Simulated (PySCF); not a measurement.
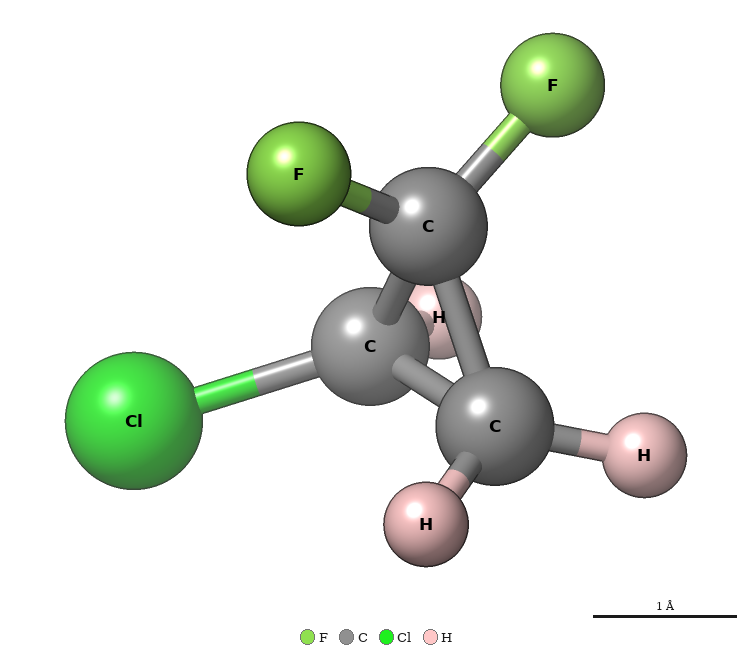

Distant atoms are faded towards the background colour. The computed structure is the end point of a PBE0-D3(BJ)/def2-SVP optimisation. No frequency run is at hand to confirm it as a minimum. Masses are those of the most abundant isotopes; constants are for the rigid equilibrium geometry.

Question: Classify the rotor and give the rotational constants (GHz).

Answer: An asymmetric top (C1): A = 5.58, B = 1.94, C = 1.77 GHz. Ray's parameter κ is −0.91, close to the prolate limit.

The PBE0-D3(BJ)/def2-SVP geometry optimisation behind this (9 atoms in its input) took 27 s of wall time on one thread (processor not recorded).
